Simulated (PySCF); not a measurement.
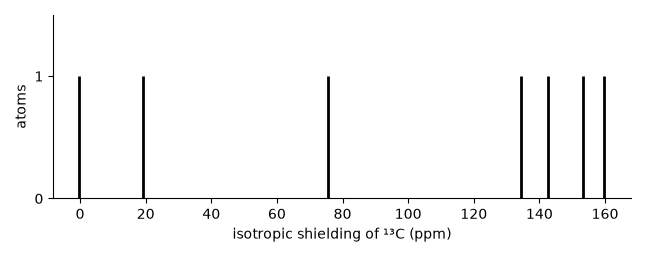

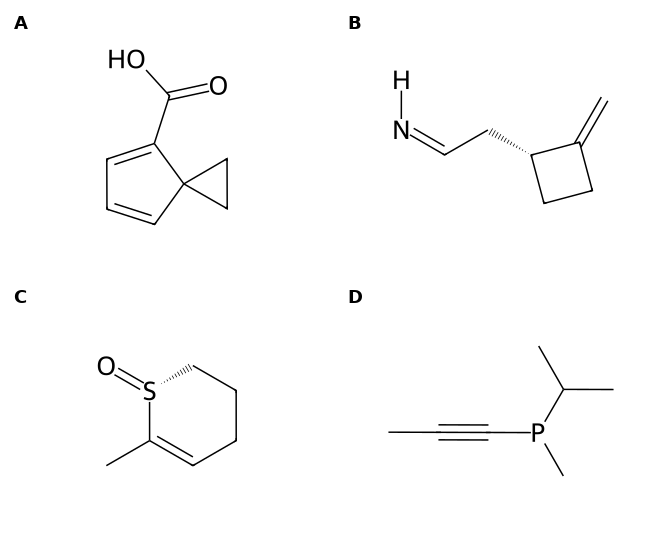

The sticks are computed shieldings of one of the molecules, for one fixed geometry (PBE0-D3(BJ)/def2-SVP) with near-equal lines merged to their mean. Low shielding means a high chemical shift. Method: GIAO PBE0/pcSseg-1 NMR shielding, non-relativistic, IEF-PCM acetonitrile (PySCF 2.14.0).

Which molecule gives this pattern?

B, `[H]/N=C\C[C@H]1CCC1=C`. Its 7 C atoms give lines at −0.2, 19.2, 75.5, 134.5, 142.7, 153.3, 159.8 ppm.

Run times: 4 timed runs behind this (PBE0/pcSseg-1 NMR shielding; inputs of 18 to 21 atoms) took 24 to 65 s of wall time each, on one thread of various AMD EPYC and Intel Xeon processors. The hosts were shared, so the times are rough.
